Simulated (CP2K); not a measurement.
Consider nitrogen trifluoride at its PBE geometry (Å).

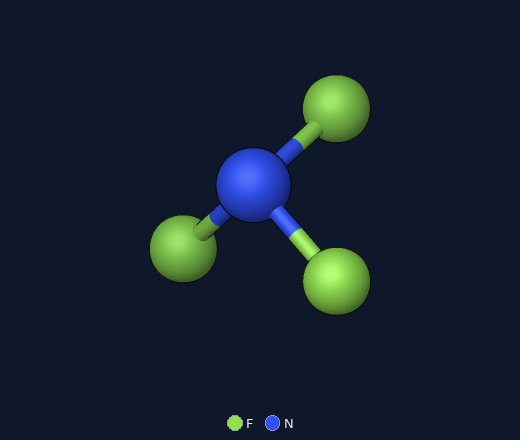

The molecule (fluorine green, nitrogen blue).

```xyz
4

F     1.2362   -0.2667   -0.2149
N     0.0215   -0.0062    0.4692
F    -0.3988    1.2006   -0.1257
F    -0.8589   -0.9277   -0.1286
```

Method: CP2K XAS_TDP, all-electron GAPW, PBEh(45%), aug-cc-pVTZ, TDA, GW2X-corrected core level, no relativity.

Predict the bright core excitations at the N K edge.

Leading lines: N2 405.59 eV. The leading line of an atom is its first one with 35 % of the strongest within 2.5 eV of its lowest line over the strength cut. Core ionisation energies at this level: N2 413.98 eV.

The first six lines of each atom computed with a strength over 0.0015:

| atom | energy (eV) | states | strength, one atom | above the computed threshold |
| --- | --- | --- | --- | --- |
| N2 (bonded to 3 F) | 405.59 | 1 | 0.0979 |  |
|  | 405.64 | 1 | 0.0979 |  |
|  | 406.74 | 1 | 0.0604 |  |
|  | 412.80 | 1 | 0.0023 |  |
|  | 413.87 | 1 | 0.0019 |  |
|  | 413.92 | 2 | 0.0044 |  |

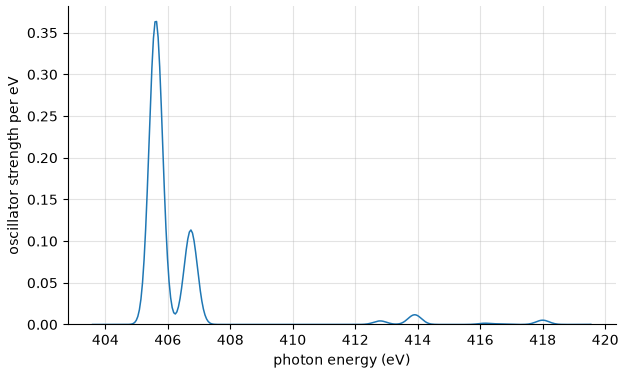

All atoms added, broadened by 0.5 eV.

Lines are vertical, at one geometry, with no vibrational structure. GW2X ionisation energies and lines can be off by 1 to 2 eV either way, and a good line position may hide errors that cancel. These values hold no scalar relativity, about 0.2 eV for N 1s. Rydberg lines, and the discretised continuum above threshold, depend on the basis and the box.

The run (CP2K, core-level spectrum, PBEh(45%), all-electron, F3N, 4 atoms, basis aug-cc-pVTZ) took 21 s on 2 threads of Arm Neoverse V1, shared host.

[Banner, clock and machine lines of the logs are left out without a mark of their own.]

[Logs are printed without paths, hosts, clocks, repeated set-up lines and the standing remarks that a program may print on its own settings, such as how far it seeks lower states.]

[Hosts, paths, dates, database ids (printed as entryN), source tags and the programs' standing remarks are cut or masked in the printed files.]
